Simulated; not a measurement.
**Stack of Y2C(OH)2 MXene under Y2COS MXene, unshifted in a perpendicular field**

Aim: how the stack of Y2C(OH)2 MXene under Y2COS MXene, unshifted screens a field along its normal, and what the field does to its bands. A positive field points along +c.

Method: plane-wave DFT, PBEsol-D3(BJ), built-in PAW, in the first sound run; inputs show where later runs differ.

## (1) The structure

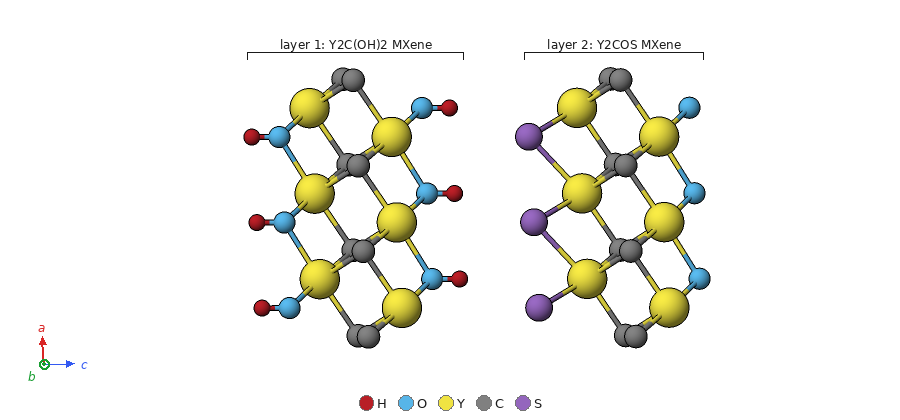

The cell as given, from the side, with the c axis across the page (hydrogen red, oxygen blue, yttrium yellow, carbon grey, sulfur purple). 3×1×1 cells are drawn. Some periodic images of atoms are drawn too.

The cell holds 12 atoms: 2 H, 3 O, 4 Y, 2 C and 1 S. Its edges and angles: a = 3.478 Å, b = 3.478 Å, c = 62.570 Å, α = 90.0°, β = 90.0°, γ = 120.0°. Regions: layer 1: Y2C(OH)2 MXene, 7 atoms (2 H, 2 O, 2 Y and 1 C); layer 2: Y2COS MXene, 5 atoms (1 S, 2 Y, 1 C and 1 O). Vacuum lies along c.

As a file:

```xyz
12
Lattice="3.4778 0.0000 0.0000 -1.7389 3.0118 0.0000 0.0000 0.0000 62.5699" Properties=species:S:1:pos:R:3
H     0.0000    2.0079   23.4000
O     0.0000    2.0079   24.3800
Y     1.7389    1.0039   25.6391
C     0.0000    0.0000   27.0113
Y     0.0000    2.0079   28.3835
O     1.7389    1.0039   29.6426
H     1.7389    1.0039   30.6226
S     0.0000    2.0079   33.2726
Y     1.7389    1.0039   35.1663
C     0.0000    0.0000   36.5385
Y     0.0000    2.0079   37.9108
O     1.7389    1.0039   39.1699
```

## (2) Relaxing the slab

The starting cell is a guess, so the in-plane lattice and the atoms are relaxed first, with the slab cut off from its images along the normal.

Contents of input.yaml:

```yaml
crystal:
  lattice:
    - [3.47776, 0.0, 0.0]
    - [-1.73888, 3.0118285083, 0.0]
    - [0.0, 0.0, 62.569853263]
  atoms:
    - { symbol: H, position: [0.3333333333, 0.6666666667, 0.3739820182] }
    - { symbol: O, position: [0.3333333333, 0.6666666667, 0.389644513] }
    - { symbol: "Y", position: [0.6666666667, 0.3333333333, 0.4097673832] }
    - { symbol: C, position: [0.0, 0.0, 0.4316985747] }
    - { symbol: "Y", position: [0.3333333333, 0.6666666667, 0.4536297664] }
    - { symbol: O, position: [0.6666666667, 0.3333333333, 0.4737526366] }
    - { symbol: H, position: [0.6666666667, 0.3333333333, 0.4894151314] }
    - { symbol: S, position: [0.3333333333, 0.6666666667, 0.5317677958] }
    - { symbol: "Y", position: [0.6666666667, 0.3333333333, 0.5620327284] }
    - { symbol: C, position: [0.0, 0.0, 0.58396392] }
    - { symbol: "Y", position: [0.3333333333, 0.6666666667, 0.6058951116] }
    - { symbol: O, position: [0.6666666667, 0.3333333333, 0.6260179818] }
  periodic: [true, true, false]
kpoints:
  mp_grid: { grid: [12, 12, 1] }
hamiltonian:
  xc: pbesol
  dispersion: d3bj
scf:
  occupations: { method: fermi_dirac, width: 0.05 }
  convergence: { dr2_threshold: 1.0e-09 }
relax:
  f_tol: 0.004
  max_steps: 90
  cell: {}
output:
  write_potential: true
  write_density: true
  volumetric_format: npy
```

Command:

```console
> dft run input.yaml --threads 4 --pin off --max-ram 12288MiB --backend cpu --events-out ev --progress --plain --runs-dir out
```

Numbers of over 12 decimals in the logs are rounded to 6 here.

The program printed:

```text
Warning: relax.cell: scf.convergence.dr2_threshold = 1e-9 eV is looser than the 1.80699668117e-10 eV advised for a relaxation that steers and ends on the stress (1e-10 eV for each atom of the cell: 12, times the square of relax.cell.stress_2d_tol = 0.05 N/m over 25.8 Å (the atoms' height at the walk's start and 5 Å past either face), 1.940e-2 GPa, over a crystal's default 0.05). What an SCF threshold leaves in a stress goes as its square root, and in the free energy as the threshold itself, and one threshold admits the most on a small cell: [figures from the program's tests cut] Set scf.convergence.dr2_threshold to 1.80699668117e-10 eV or tighter. [rest of the remark cut]
Engine: dft, x86_64-unknown-linux-gnu
Pseudopotentials: kind: paw
Pseudopotential: H, paw, valence charge 1, recommended cutoff 420 eV (normal), H.paw
Pseudopotential: O, paw, valence charge 6, recommended cutoff 420 eV (normal), O.paw
Pseudopotential: Y, paw, valence charge 11, recommended cutoff 420 eV (normal), Y.paw
Pseudopotential: C, paw, valence charge 4, recommended cutoff 420 eV (normal), C.paw
Pseudopotential: S, paw, valence charge 6, recommended cutoff 420 eV (normal), S.paw
Functional definition: PBEsol
  exchange = pbesol_x
  correlation = pbesol_c
Crystal: 12 atoms, lattice volume = 655.383 Å³
Basis set: ecut = 420 eV, 12743 PW (Γ), exchange–correlation on 48×48×864 points (8 copies of the dense FFT grid, shifted against one another)
Bands: 51, of which v1, the nominal top of the filled ones, is band 39 counted from 1 (38 counted from 0)
Symmetry: 6 space group operations
Space group: P3m1 (ITA 156), of the structure as read, at distance tolerance 8.7e-5 Å
k-points: 19 of 144 (time reversal used)
Non-local potential: H, projectors of the file, l = 0: 2, l = 1: 1
Non-local potential: O, projectors of the file, l = 0: 2, l = 1: 2, l = 2: 1
Non-local potential: Y, projectors of the file, l = 0: 3, l = 1: 2, l = 2: 2, l = 3: 1
Non-local potential: C, projectors of the file, l = 0: 2, l = 1: 2, l = 2: 1
Non-local potential: S, projectors of the file, l = 0: 2, l = 1: 2, l = 2: 2
PAW form: soft (Blöchl's): semilocal exchange-correlation on the pseudo side does not see the compensation charge
PAW frozen core: O, regenerated for the run's functional, and the local potential with it (the file was generated under x = pbe(κ = 0.804, μ = 0.219515), c = pbe(β = 0.066725))
PAW frozen core: Y, regenerated for the run's functional, and the local potential with it (the file was generated under x = pbe(κ = 0.804, μ = 0.219515), c = pbe(β = 0.066725))
PAW frozen core: C, regenerated for the run's functional, and the local potential with it (the file was generated under x = pbe(κ = 0.804, μ = 0.219515), c = pbe(β = 0.066725))
PAW frozen core: S, regenerated for the run's functional, and the local potential with it (the file was generated under x = pbe(κ = 0.804, μ = 0.219515), c = pbe(β = 0.066725))
PAW one-centre angular grid: H, 110 points (default); XC on 64 Gauss nodes
PAW one-centre angular grid: O, 110 points (default); XC on 64 Gauss nodes
PAW one-centre angular grid: Y, 590 points (default); XC on 64 Gauss nodes
PAW one-centre angular grid: C, 110 points (default); XC on 64 Gauss nodes
PAW one-centre angular grid: S, 110 points (default); XC on 64 Gauss nodes
Initial density: superposition of atomic densities (neutral atoms: chi_scale 0, normalization atom), corrected by the library's trained network
Initial wavefunctions: pseudopotential atomic-orbital guess
Functional: x = pbesol(κ = 0.804, μ = 0.123457), c = pbesol(β = 0.046)
SCF iter   1: F=—  HF=-18283.572640 eV  |F-HF|=—  |Δ(HF+E_count)|=         —  Δρ=2.05e-2  dr2=1.58e2  ethr=1.77e-3  ⟨swp⟩=19.7  Hψ=7504  notcnv=0  defer=49
preconditioner: auto → LDOS  [insulator: Δε(μ)=0.127 eV  Ē_g=14.633 eV  σ=0.050 eV  W_gap=0.56  n_scr=38 (ndim 8)  ℏωp=12.1 eV  f_vac=0.712  D(μ)=4.30/eV (n_scr^D=20)  ε∞_Penn≈1.7  β→1.0]
SCF iter   2: F=—  HF=-18329.746254 eV  |F-HF|=—  |Δ(HF+E_count)|=    4.62e1  Δρ=1.19e-1  dr2=6.12e3  ethr=1.77e-3  ⟨swp⟩=16.2  Hψ=5712  notcnv=0  defer=113  recentre
SCF iter   3: F=—  HF=-18283.163002 eV  |F-HF|=—  |Δ(HF+E_count)|=    4.66e1  Δρ=1.71e-2  dr2=1.02e2  ethr=1.77e-3  ⟨swp⟩=6.7  Hψ=3280  notcnv=0  defer=50
SCF iter   4: F=—  HF=-18282.869209 eV  |F-HF|=—  |Δ(HF+E_count)|=   2.94e-1  Δρ=1.51e-2  dr2=8.73e1  ethr=1.77e-3  ⟨swp⟩=3.5  Hψ=1446  notcnv=0  defer=77
SCF iter   5: F=—  HF=-18282.269894 eV  |F-HF|=—  |Δ(HF+E_count)|=   5.99e-1  Δρ=4.78e-3  dr2=9.50e-1  ethr=1.77e-3  ⟨swp⟩=3.3  Hψ=1378  notcnv=0  defer=87
SCF iter   6: F=—  HF=-18282.218086 eV  |F-HF|=—  |Δ(HF+E_count)|=   5.18e-2  Δρ=2.72e-3  dr2=1.23e0  ethr=1.22e-3  ⟨swp⟩=2.6  Hψ=1164  notcnv=0  defer=88
SCF iter   7: F=—  HF=-18282.170843 eV  |F-HF|=—  |Δ(HF+E_count)|=   4.72e-2  Δρ=3.90e-3  dr2=1.67e0  ethr=1.22e-3  ⟨swp⟩=4.8  Hψ=1856  notcnv=0  defer=85
SCF iter   8: F=—  HF=-18282.169658 eV  |F-HF|=—  |Δ(HF+E_count)|=   1.18e-3  Δρ=3.59e-3  dr2=1.87e0  ethr=1.22e-3  ⟨swp⟩=4.3  Hψ=1580  notcnv=0  defer=95
SCF iter   9: F=—  HF=-18282.156809 eV  |F-HF|=—  |Δ(HF+E_count)|=   1.28e-2  Δρ=2.14e-3  dr2=1.41e-1  ethr=1.22e-3  ⟨swp⟩=3.9  Hψ=1324  notcnv=0  defer=76
SCF iter  10: F=—  HF=-18282.153203 eV  |F-HF|=—  |Δ(HF+E_count)|=   3.61e-3  Δρ=1.37e-3  dr2=8.20e-2  ethr=1.81e-4  ⟨swp⟩=5.5  Hψ=1622  notcnv=0  defer=79
SCF iter  11: F=—  HF=-18282.155046 eV  |F-HF|=—  |Δ(HF+E_count)|=   1.84e-3  Δρ=1.60e-3  dr2=1.52e-1  ethr=1.05e-4  ⟨swp⟩=4.0  Hψ=1186  notcnv=0  defer=86
SCF iter  12: F=—  HF=-18282.152720 eV  |F-HF|=—  |Δ(HF+E_count)|=   2.33e-3  Δρ=1.09e-3  dr2=1.11e-1  ethr=1.05e-4  ⟨swp⟩=2.7  Hψ=1089  notcnv=0  defer=81
SCF iter  13: F=—  HF=-18282.149509 eV  |F-HF|=—  |Δ(HF+E_count)|=   3.21e-3  Δρ=1.95e-4  dr2=5.35e-3  ethr=1.05e-4  ⟨swp⟩=3.6  Hψ=1143  notcnv=0  defer=86
SCF iter  14: F=—  HF=-18282.149722 eV  |F-HF|=—  |Δ(HF+E_count)|=   2.13e-4  Δρ=1.49e-4  dr2=3.72e-4  ethr=6.86e-6  ⟨swp⟩=3.2  Hψ=1511  notcnv=0  defer=87
SCF iter  15: F=—  HF=-18282.149699 eV  |F-HF|=—  |Δ(HF+E_count)|=   2.34e-5  Δρ=1.22e-4  dr2=4.04e-4  ethr=4.77e-7  ⟨swp⟩=3.6  Hψ=2017  notcnv=0  defer=82
SCF iter  16: F=—  HF=-18282.149700 eV  |F-HF|=—  |Δ(HF+E_count)|=   1.66e-6  Δρ=2.98e-5  dr2=2.40e-5  ethr=4.77e-7  ⟨swp⟩=3.3  Hψ=1785  notcnv=0  defer=81
SCF iter  17: F=—  HF=-18282.149701 eV  |F-HF|=—  |Δ(HF+E_count)|=   3.84e-7  Δρ=1.07e-5  dr2=1.10e-6  ethr=3.08e-8  ⟨swp⟩=3.0  Hψ=1821  notcnv=0  defer=79
[...]
SCF iter   1: F=—  HF=-18284.321408 eV  |F-HF|=—  |Δ(HF+E_count)|=         —  Δρ=1.56e-5  dr2=2.92e-7  ethr=5.53e-7  ⟨swp⟩=8.9  Hψ=12176  notcnv=0  defer=21
eigensolver tolerance schedule: the retry pair's looser diagonalisation over-reported the residual by 1474.92 of it (diagonalisation noise at 0.36 of the residual, at the tolerance the schedule requests for it); recorded, not acted on — ethr = c·dr2/N_el stays at c = 1.0e-1
preconditioner: auto → LDOS  [metal: Δε(μ)=0.051 eV  Ē_g=14.621 eV  σ=0.050 eV  W_gap=0.24  n_scr=36 (ndim 8)  ℏωp=11.9 eV  f_vac=0.741  D(μ)=6.84/eV (n_scr^D=26)  β→1.0]
SCF iter   2: F=—  HF=-18284.322235 eV  |F-HF|=—  |Δ(HF+E_count)|=   8.27e-4  Δρ=3.26e-6  dr2=4.17e-7  ethr=3.75e-10  ⟨swp⟩=5.3  Hψ=4005  notcnv=0  defer=24
SCF iter   3: F=—  HF=-18284.322235 eV  |F-HF|=—  |Δ(HF+E_count)|=   2.55e-8  Δρ=1.69e-6  dr2=6.90e-8  ethr=3.75e-10  ⟨swp⟩=2.1  Hψ=1209  notcnv=0  defer=24
SCF iter   4: F=—  HF=-18284.322234 eV  |F-HF|=—  |Δ(HF+E_count)|=   1.23e-6  Δρ=1.03e-6  dr2=2.88e-8  ethr=8.85e-11  ⟨swp⟩=2.7  Hψ=1271  notcnv=0  defer=24
SCF iter   5: F=—  HF=-18284.322235 eV  |F-HF|=—  |Δ(HF+E_count)|=   8.64e-7  Δρ=3.84e-7  dr2=1.15e-9  ethr=3.70e-11  ⟨swp⟩=2.5  Hψ=1351  notcnv=0  defer=24
iter 6 met the thresholds in force, and the SCF goes on: an eigenvalue changes by 4.41 meV, over its tolerance of 1.17 meV (output.eigenvalues, Limitations)
SCF iter   6: F=-18284.322235 eV  HF=-18284.322235 eV  |F-HF|=4.58e-8  |Δ(HF+E_count)|=   3.32e-7  Δρ=9.80e-8  dr2=3.43e-10  ethr=1.28e-12  ⟨swp⟩=44.7  Hψ=9350  notcnv=0
iter 7 met the thresholds in force, and the SCF goes on: an eigenvalue changes by 3.35 meV, over its tolerance of 1.04 meV (output.eigenvalues, Limitations)
SCF iter   7: F=-18284.322235 eV  HF=-18284.322235 eV  |F-HF|=2.42e-8  |Δ(HF+E_count)|=   2.22e-8  Δρ=5.67e-8  dr2=5.18e-11  ethr=1.00e-12  ⟨swp⟩=14.0  Hψ=6169  notcnv=0
Mixer restart at iter 7: flushing history
SCF iter   8: F=-18284.322235 eV  HF=-18284.322235 eV  |F-HF|=1.36e-7  |Δ(HF+E_count)|=   2.54e-8  Δρ=7.17e-7  dr2=1.37e-7  ethr=1.00e-12  ⟨swp⟩=2.0  Hψ=1277  notcnv=0  κ⁻¹=1.0e0(r=1)
SCF iter   9: F=-18284.322235 eV  HF=-18284.322235 eV  |F-HF|=9.87e-9  |Δ(HF+E_count)|=  5.35e-10  Δρ=2.92e-7  dr2=1.00e-8  ethr=1.00e-12  ⟨swp⟩=1.9  Hψ=1007  notcnv=0  κ⁻¹=2.3e-3(r=2)
SCF iter  10: F=-18284.322235 eV  HF=-18284.322235 eV  |F-HF|=1.16e-10  |Δ(HF+E_count)|=  5.64e-10  Δρ=7.72e-8  dr2=2.17e-10  ethr=1.00e-12  ⟨swp⟩=17.1  Hψ=6628  notcnv=0
the search or the solves at the SCF's close seem to have found levels that the self-consistency loop had missed (the run counts 1). By its estimate they hold under 1e-12 electrons; where the run keeps them, the occupations were computed again with them
SCF 19 converged in 10 iterations: F = -18284.322235 eV  dr2 = 2.17e-10
relax step  19: F+E_penalty+E_count = -18284.32223521 eV  Δ(F+E_penalty+E_count) = -6.082e-4 eV  max|allowed force component| = 1.596e-3 eV/Å  Δτ_max = 0.0000 Å  P = +0.005 N/m  Ω = 684.881 Å³  fix = [c, alpha, beta]  reactions: c +0.000 N/m  stress off target by 5.05e-3 N/m on what of the cell is left free  SCF on the basis re-selected at this cell (its energy is not comparable with the rows above)  (10 SCF iters)
basis re-selected at this cell: Δ(F+E_penalty+E_count) = -6.082e-4 eV, ΔP = +0.005 N/m vs the last step (what re-selecting the basis moved, of the pressure what is left beyond the Pulay correction that the steps carried, after the strain that the cell walked since its last selection, with what the two solves' SCF thresholds leave and, on support functions, any second-order correction that the steps lacked; it is no m [...]
WARN: The output density's exchange-correlation potential varies sharply where the density is thin. Do not read a vacuum level from v_tot or v_xc, or from such a field of the output density. On a cell that repeats whose density bears no net charge and no dipole along the vacuum's axis use v_es (v_loc + v_h of the components); under efield.dipole_correction with no amplitude use v_es + v_field, which holds any externa [...]
SCF converged after 10 iterations
an eigenvalue changed by more than its tolerance at an iteration that met the thresholds in force, so the SCF went on 2 times, its first undamped step at iteration 7: the last check found none over its tolerance
Free energy (F): -18284.322235 eV
Harris-Foulkes:  -18284.322235 eV  (|F-HF|=1.16e-10)
Internal energy: -18284.267131 eV  (E = F + TS)
E sigma→0 (E₀):  -18284.294683 eV
Entropy (-TS):   -0.055104 eV (-4.592 meV/atom)
Fermi energy:    -3.643501 eV
--- Per-component energies (eV) ---
  E_band       = -1378.203721
  E_kinetic    = 2060.190950
  E_local      = -535916.009527  (includes V_loc(G=0)·N_el)
  E_nonlocal   = 436.327269
  E_hartree    = 266847.063369
  E_xc         = -1119.597513
  E_vxc        = -1308.701764  (∫ρ·V_xc dr)
  E_paw        = -12325.801961  (= ΣΔE_a)
  E_vpaw       = -344.138746  (= ΣTr[D̂ρ^β])
  E_aug_tail   = 0.005089  (compensation charges beyond the density's cutoff)
  E_ewald      = 261734.925940
  E_disp       = -2.175851  (pairwise vdW)
  E_core_change = 0.805105  (= ΣΔE_core)
  E_smearing   = -0.055104  (= −TS)
  E_closure    = 0.000000  (closes the sum)
  Σ components = -18284.322235   (vs F -18284.322235, Δ=0.00e0)
--- Forces (eV/Å), atoms counted from 1 ---
  atom   1  H      0.00000000    -0.00000000     0.00014797
  atom   2  O      0.00000000    -0.00000000     0.00018492
  atom   3  Y     -0.00000000    -0.00000000     0.00006011
  atom   4  C      0.00000000    -0.00000000     0.00159528
  atom   5  Y     -0.00000000     0.00000000    -0.00112008
  atom   6  O      0.00000000    -0.00000000    -0.00131511
  atom   7  H      0.00000000    -0.00000000     0.00076801
  atom   8  S      0.00000000    -0.00000000    -0.00091983
  atom   9  Y      0.00000000     0.00000000     0.00073708
  atom  10  C      0.00000000     0.00000000     0.00009938
  atom  11  Y      0.00000000     0.00000000    -0.00013382
  atom  12  O     -0.00000000    -0.00000000    -0.00010703
  max |Σ_I F_I| component: 3.12e-6 eV/Å
--- 2D stress c σ (N/m, compression-positive) ---
        0.005051       0.000000      -0.000000
        0.000000       0.005051      -0.000000
       -0.000000      -0.000000       0.000000
  P = ½ c Tr σ = 0.0051 N/m
--- Band table (eV; the first three rows and the last of 19) ---
  k-point 0: bands = [... 35 lower, -3.9544, -3.3530, -3.3530, -2.9361, -2.8422, -2.8422, -1.8450, -1.4391, ... 8 higher]
  k-point 1: bands = [... 35 lower, -3.8630, -3.5963, -3.4106, -3.1945, -2.9582, -2.8037, -1.7339, -1.3277, ... 8 higher]
  k-point 2: bands = [... 35 lower, -4.2171, -4.0944, -3.5341, -3.5071, -3.1965, -2.5238, -1.4073, -1.0257, ... 8 higher]
  k-point 18: bands = [... 35 lower, -5.0246, -4.7651, -4.2676, -4.2638, -4.0184, -0.2169, 0.3110, 0.3340, ... 8 higher]
  the weakly bound empty levels are not read free of the cell's end (no_gap_told)
--- Relaxed structure (17 steps of the walk, 15 accepted, 2 SCFs on fresh bases) ---
  F+E_penalty+E_count = -18284.32223521 eV   max|allowed force component| = 1.596e-3 eV/Å   (the final SCF, on the basis selected at the relaxed cell)
  cell:  # Å, volume = 684.8814 Å³
    - [3.555165, 0, 0]
    - [-1.777583, 3.078863, 0]
    - [0, 0, 62.569853263]
  atoms:
    - { symbol: H, position: [0.333333, 0.666667, 0.385315] }
    - { symbol: O, position: [0.333333, 0.666667, 0.400835] }
    - { symbol: Y, position: [0.666667, 0.333333, 0.421197] }
    - { symbol: C, position: [0, 0, 0.442487] }
    - { symbol: Y, position: [0.333333, 0.666667, 0.467135] }
    - { symbol: O, position: [0.666667, 0.333333, 0.481691] }
    - { symbol: H, position: [0.666667, 0.333333, 0.497622] }
    - { symbol: S, position: [0.333333, 0.666667, 0.518800] }
    - { symbol: Y, position: [0.666667, 0.333333, 0.546116] }
    - { symbol: C, position: [0, 0, 0.567461] }
    - { symbol: Y, position: [0.333333, 0.666667, 0.595877] }
    - { symbol: O, position: [0.666667, 0.333333, 0.607032] }
```

Run time: 6 min. Hardware: 4 threads of Intel Xeon Platinum 8488C (Sapphire Rapids), shared host; peak memory 1.5 GiB; 23 min of CPU time.

The steps of the relaxation:

```tsv
step	energy less that of the first step (eV)	largest force component (eV/Å)	volume (Å³)
1	0.0000	5.3660	655.38
2	-1.2662	2.4585	658.60
3	-1.5653	0.5470	667.50
4	-1.7184	0.3817	670.58
5	-1.8644	0.2612	671.72
6	-2.0143	0.2481	673.41
7	-2.1175	0.1744	675.75
8	-2.1523	0.1287	682.24
9	-1.6981	3.0879	684.74
10	-2.0660	0.9420	689.46
11	-2.1522	0.0917	684.16
12	-2.1528	0.0170	684.02
13	-2.1531	0.0147	683.59
14	-2.1531	0.0048	683.61
15	-2.1531	0.0002	683.64
16*	-2.1720	0.0021	683.64
17	-2.1716	0.0123	684.88
18	-2.1716	0.0016	684.88
19*	-2.1722	0.0016	684.88
```

Relaxation steps marked * repeat the geometry before them on a plane-wave basis chosen anew for their cell, so energy and pressure can jump there. Relaxation steps 9, 10 were tried and not accepted.

The run keeps the 6 symmetry operations that it works with, so distortions that break them were not tested.

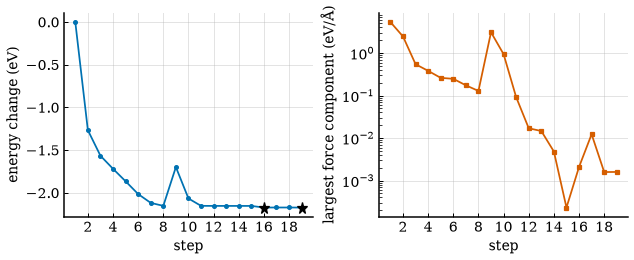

Energy and largest force along the relaxation. Stars mark steps on a basis chosen anew.

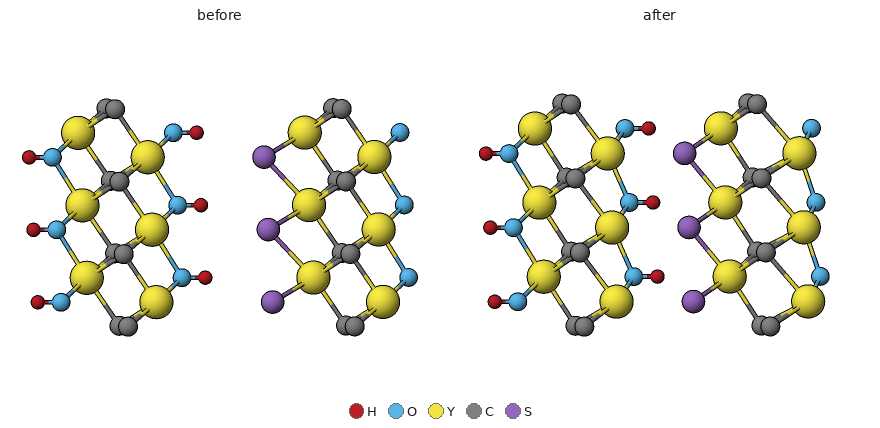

Before and after, at one scale.

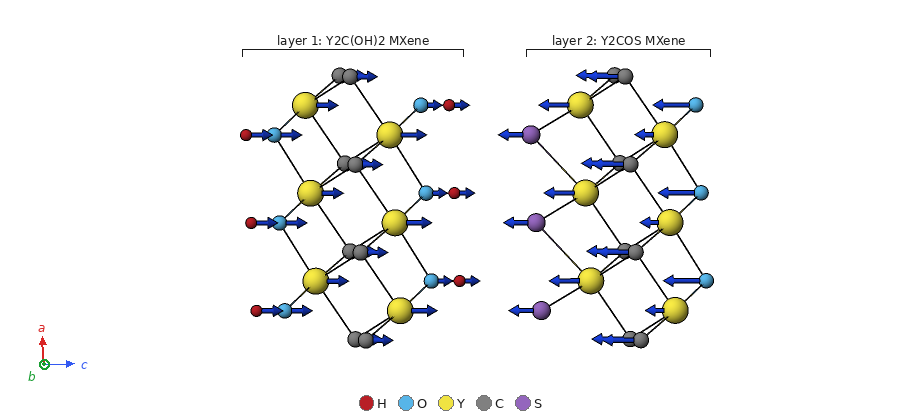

Displacements in the relaxation, exaggerated, measured against the changing cell; the longest in the cell stands for 1.19 Å. 3×1×1 cells are drawn. Some periodic images of atoms are drawn too.

```tsv
cell as run	before	after	change
a (Å)	3.478	3.555	+2.2 %
b (Å)	3.478	3.555	+2.2 %
```

The atoms that moved most (Å, along periodic axes as changes of fractional coordinates times the final cell, across vacuum about the mean position):

```tsv
atom	dx	dy	dz	length
O12	0.000	0.000	-1.188	1.188
C10	0.000	0.000	-1.033	1.033
Y9	0.000	0.000	-0.996	0.996
Y5	0.000	0.000	0.845	0.845
S8	0.000	0.000	-0.811	0.811
Y3	0.000	0.000	0.715	0.715
H1	0.000	0.000	0.709	0.709
O2	0.000	0.000	0.700	0.700
```

The relaxed structure:

```xyz
12
Lattice="3.5552 0.0000 0.0000 -1.7776 3.0789 0.0000 0.0000 0.0000 62.5699" Properties=species:S:1:pos:R:3
H     0.0000    2.0526   24.1091
O     0.0000    2.0526   25.0802
Y     1.7776    1.0263   26.3542
C     0.0000    0.0000   27.6863
Y     0.0000    2.0526   29.2286
O     1.7776    1.0263   30.1393
H     1.7776    1.0263   31.1361
S     0.0000    2.0526   32.4613
Y     1.7776    1.0263   34.1704
C     0.0000    0.0000   35.5059
Y     0.0000    2.0526   37.2839
O     1.7776    1.0263   37.9819
```

Numbers from this step:

| Property | Result |
| --- | --- |
| energy at zero smearing | -18284.2947 eV |

The lattice constant a goes from 3.478 to 3.555 Å.

[end of part 1 of 4]

[Logs are printed without paths, hosts, clocks, repeated set-up lines and the standing remarks that a program may print on its own settings, such as how far it seeks lower states.]

[Hosts, paths, dates, database ids (printed as entryN), source tags and the programs' standing remarks are cut or masked in the printed files.]

[Maps of the electrostatic potential energy from the program leave out the sawtooth potential of an applied field or a dipole correction, so their vacuum need not be flat; planar profiles and work functions include it.]
